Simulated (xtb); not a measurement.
## Geometry relaxation of CH4BrFGa (charge −1) (part 1 of 2)

The run: geometry relaxation of CH4BrFGa, charge −1, SMILES [CH3][GaH-]([F])[Br]. Method and program: GFN2-xTB (xtb 6.7.1).

The geometry comes from this level: GFN2-xTB.

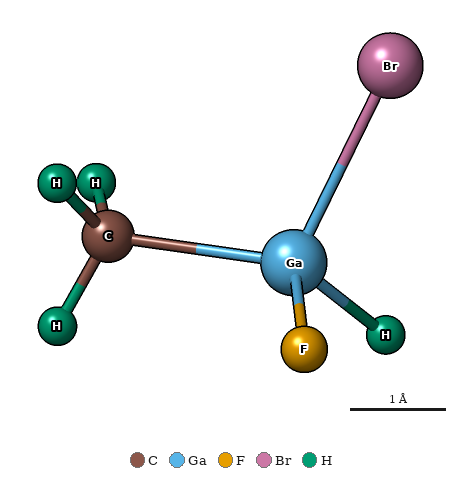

The input geometry (ball-and-stick view, seen at a tilt). Sticks mark near contacts.

**The input (coord)**
```
$coord
     -0.352566203071      2.127737130022     -0.094902045979  c
      0.238426745144     -1.645290050405      0.416306665255  ga
      3.566839162970     -2.260565979322      0.880858038472  f
     -0.966254762044     -3.835104683622     -3.224420789188  br
     -2.342674579437      2.603985907951     -0.416117692643  h
      0.274369336034      3.247003016377      1.530073448587  h
      0.696515255015      2.831660111445     -1.740683425177  h
     -1.114654954611     -3.069425452446      2.648904697933  h
$end
```

**File .CHRG**
```
-1
```

**File .UHF**
```
0
```

Run on 1 thread of Intel Xeon @ 2.70GHz, 189 GiB of memory available, shared host.

Launched with:
```bash
xtb coord --gfn 2 -o vtight | tee coord.out
```

**What the program printed**
```
* xtb version 6.7.1
   ID    Z sym.   atoms
    1    6 c      1
    2   31 ga     2
    3    9 f      3
    4   35 br     4
    5    1 h      5-8

           -------------------------------------------------
          |                Calculation Setup                |
           -------------------------------------------------

          program call               : xtb coord --gfn 2 -o vtight
          coordinate file            : coord
          omp threads                :                     1

           -------------------------------------------------
          |                 G F N 2 - x T B                 |
           -------------------------------------------------

      * Hamiltonian:
        H0-scaling (s, p, d)           1.850000    2.230000    2.230000
        zeta-weighting                 0.500000
      * Dispersion:
        s8                             2.700000
        a1                             0.520000
        a2                             5.000000
        s9                             5.000000
      * Repulsion:
        kExp                           1.500000    1.000000
        rExp                           1.000000
      * Coulomb:
        alpha                          2.000000
        third order                    shell-resolved
        anisotropic                    true
        a3                             3.000000
        a5                             4.000000
        cn-shift                       1.200000
        cn-exp                         4.000000
        max-rad                        5.000000

          ...................................................
          :                      SETUP                      :
          :.................................................:
          :  # basis functions                  32          :
          :  # atomic orbitals                  30          :
          :  # shells                           14          :
          :  # electrons                        26          :
          :  max. iterations                   250          :
          :  Hamiltonian                  GFN2-xTB          :
          :  restarted?                      false          :
          :  GBSA solvation                  false          :
          :  PC potential                    false          :
          :  electronic temp.          300.0000000     K    :
          :  accuracy                    1.0000000          :
          :  -> integral cutoff          0.2500000E+02      :
          :  -> integral neglect         0.1000000E-07      :
          :  -> SCF convergence          0.1000000E-05 Eh   :
          :  -> wf. convergence          0.1000000E-03 e    :
          :  Broyden damping             0.4000000          :
          :  net charge                         -1          :
          :  unpaired electrons                  0          :
          ...................................................

 iter      E             dE          RMSdq      gap      omega  full diag
   1    -14.6018731 -0.146019E+02  0.599E+00    7.84       0.0  T
   2    -14.6404968 -0.386237E-01  0.416E+00    7.76       1.0  T
   3    -14.6460603 -0.556352E-02  0.285E+00    7.80       1.0  T
   4    -14.6495060 -0.344566E-02  0.149E+00    7.75       1.0  T
   5    -14.6508600 -0.135398E-02  0.998E-01    7.79       1.0  T
   6    -14.6513711 -0.511158E-03  0.884E-01    7.72       1.0  T
   7    -14.6518014 -0.430295E-03  0.667E-01    7.76       1.0  T
   8    -14.6519250 -0.123641E-03  0.259E-01    7.79       1.0  T
   9    -14.6522312 -0.306115E-03  0.388E-02    7.74       1.0  T
  10    -14.6522312 -0.375701E-07  0.277E-02    7.75       1.3  T
  11    -14.6522314 -0.175805E-06  0.180E-02    7.75       2.0  T
  12    -14.6522323 -0.920971E-06  0.363E-03    7.74       9.7  T
  13    -14.6522323 -0.262798E-07  0.185E-03    7.74      19.1  T
  14    -14.6522323  0.402341E-08  0.148E-03    7.74      23.9  T
  15    -14.6522323 -0.632338E-08  0.268E-04    7.74     132.1  T
  16    -14.6522323 -0.103089E-09  0.935E-05    7.74     378.0  T

   *** convergence criteria satisfied after 16 iterations ***

         #    Occupation            Energy/Eh            Energy/eV
      -------------------------------------------------------------
         1        2.0000           -0.6828045             -18.5801
       ...           ...                  ...                  ...
         7        2.0000           -0.2980024              -8.1091
         8        2.0000           -0.2965488              -8.0695
         9        2.0000           -0.2886373              -7.8542
        10        2.0000           -0.2635497              -7.1716
        11        2.0000           -0.2584975              -7.0341
        12        2.0000           -0.2573951              -7.0041
        13        2.0000           -0.2407973              -6.5524 (HOMO)
        14                          0.0437553               1.1906 (LUMO)
        15                          0.1161069               3.1594
        16                          0.1172592               3.1908
        17                          0.1602279               4.3600
        18                          0.2078725               5.6565
       ...                                ...                  ...
        30                          2.2038307              59.9693
      -------------------------------------------------------------
                  HL-Gap            0.2845527 Eh            7.7431 eV
             Fermi-level           -0.0985210 Eh           -2.6809 eV

 SCC (total)                   0 d,  0 h,  0 min,  0.010 sec
 SCC setup                      ...        0 min,  0.000 sec (  1.276%)
 Dispersion                     ...        0 min,  0.000 sec (  0.467%)
 classical contributions        ...        0 min,  0.000 sec (  0.200%)
 integral evaluation            ...        0 min,  0.001 sec ( 13.948%)
 iterations                     ...        0 min,  0.006 sec ( 54.660%)
 molecular gradient             ...        0 min,  0.003 sec ( 27.694%)
 printout                       ...        0 min,  0.000 sec (  1.583%)

         :::::::::::::::::::::::::::::::::::::::::::::::::::::
         ::                     SUMMARY                     ::
         :::::::::::::::::::::::::::::::::::::::::::::::::::::
         :: total energy             -14.590811935840 Eh    ::
         :: gradient norm              0.000599402399 Eh/a0 ::
         :: HOMO-LUMO gap              7.743071892723 eV    ::
         ::.................................................::
         :: SCC energy               -14.652228364811 Eh    ::
         :: -> isotropic ES            0.132723749363 Eh    ::
         :: -> anisotropic ES         -0.014200554079 Eh    ::
         :: -> anisotropic XC         -0.032947223699 Eh    ::
         :: -> dispersion             -0.005189653704 Eh    ::
         :: repulsion energy           0.061416428970 Eh    ::
         :: add. restraining           0.000000000000 Eh    ::
         :: total charge              -1.000000000000 e     ::
         :::::::::::::::::::::::::::::::::::::::::::::::::::::

      -----------------------------------------------------------
     |                   =====================                   |
     |                        A N C O P T                        |
     |                   =====================                   |
     |               Approximate Normal Coordinate               |
     |                Rational Function Optimizer                |
      -----------------------------------------------------------
      -----------------------------------------------------------
     |                   =====================                   |
     |                        A N C O P T                        |
     |                   =====================                   |
     |               Approximate Normal Coordinate               |
     |                Rational Function Optimizer                |
      -----------------------------------------------------------

          ...................................................
          :                      SETUP                      :
          :.................................................:
          :   optimization level         verytight          :
          :   max. optcycles                   200          :
          :   ANC micro-cycles                  20          :
          :   degrees of freedom                18          :
          :.................................................:
          :   RF solver                   davidson          :
          :   write xtbopt.log                true          :
          :   linear?                        false          :
          :   energy convergence         0.1000000E-06 Eh   :
          :   grad. convergence          0.2000000E-03 Eh/α :
          :   maxmium RF displ.          1.0000000          :
          :   Hlow (freq-cutoff)         0.1000000E-01      :
          :   Hmax (freq-cutoff)         5.0000000          :
          :   S6 in model hess.         20.0000000          :
          ...................................................

generating ANC from exact Hessian ...
Using Lindh-Hessian (1995)
 Shifting diagonal of input Hessian by    8.6165141809005502E-003
 Lowest  eigenvalues of input Hessian
    0.000000    0.000000    0.000000    0.000000    0.000000    0.000000
    0.010000    0.010690    0.011869    0.014044    0.016078    0.022980
    0.030402    0.032394    0.067790    0.112865    0.116364    0.116783
 Highest eigenvalues
    0.230083    0.362803    0.746380    0.827757    1.024250    1.030599

........................................................................
.............................. CYCLE    1 ..............................
........................................................................

 iter      E             dE          RMSdq      gap      omega  full diag
   1    -14.6522323 -0.146522E+02  0.164E-05    7.74       0.0  T
   2    -14.6522323 -0.531131E-12  0.510E-06    7.74    6927.1  T
   3    -14.6522323 -0.479616E-13  0.566E-06    7.74    6245.2  T
     SCC iter.                  ...        0 min,  0.002 sec
     gradient                   ...        0 min,  0.003 sec
 * total energy  :   -14.5908119 Eh     change       -0.1248068E-10 Eh
   gradient norm :     0.0005994 Eh/α   predicted     0.0000000E+00 (-100.00%)
   displ. norm   :     0.0225328 α      lambda       -0.5575826E-05
   maximum displ.:     0.0123948 α      in ANC's #4, #3, #8, ...

........................................................................
.............................. CYCLE    2 ..............................
........................................................................

 iter      E             dE          RMSdq      gap      omega  full diag
   1    -14.6523486 -0.146523E+02  0.158E-01    7.77       0.0  T
   2    -14.6523489 -0.333694E-06  0.872E-02    7.77       1.0  T
   3    -14.6523488  0.140137E-06  0.285E-02    7.77       1.2  T
   4    -14.6523490 -0.221847E-06  0.493E-03    7.77       7.2  T
   5    -14.6523490 -0.322530E-08  0.236E-03    7.77      15.0  T
   6    -14.6523490 -0.186871E-08  0.804E-04    7.77      44.0  T
   7    -14.6523490 -0.471575E-09  0.699E-04    7.77      50.6  T
     SCC iter.                  ...        0 min,  0.002 sec
     gradient                   ...        0 min,  0.003 sec
 * total energy  :   -14.5908113 Eh     change        0.6294476E-06 Eh
   gradient norm :     0.0006164 Eh/α   predicted    -0.2787392E-05 (-542.83%)
   displ. norm   :     0.0140981 α      lambda       -0.4027079E-05
   maximum displ.:     0.0104381 α      in ANC's #4, #3, #5, ...

........................................................................
.............................. CYCLE    3 ..............................
........................................................................

 iter      E             dE          RMSdq      gap      omega  full diag
   1    -14.6523445 -0.146523E+02  0.992E-02    7.76       0.0  T
   2    -14.6523446 -0.141484E-06  0.526E-02    7.76       1.0  T
   3    -14.6523446  0.322542E-07  0.173E-02    7.76       2.0  T
   4    -14.6523446 -0.720116E-07  0.277E-03    7.76      12.8  T
   5    -14.6523447 -0.198010E-08  0.158E-03    7.76      22.4  T
   6    -14.6523447 -0.186690E-08  0.109E-03    7.76      32.5  T
   7    -14.6523447 -0.745404E-09  0.783E-04    7.76      45.1  T
   8    -14.6523447 -0.203498E-09  0.182E-04    7.76     194.1  T
     SCC iter.                  ...        0 min,  0.002 sec
     gradient                   ...        0 min,  0.002 sec
 * total energy  :   -14.5908140 Eh     change       -0.2706823E-05 Eh
   gradient norm :     0.0001826 Eh/α   predicted    -0.2013178E-05 ( -25.63%)
   displ. norm   :     0.0057862 α      lambda       -0.4477494E-06
   maximum displ.:     0.0033812 α      in ANC's #5, #8, #6, ...

........................................................................
.............................. CYCLE    4 ..............................
........................................................................
```

Cost: the xtb run behind this (8 atoms in its input) took 0.099 s of wall time on one thread of Intel Xeon at 2.7 GHz. The machine was shared with other jobs, which can slow a run.
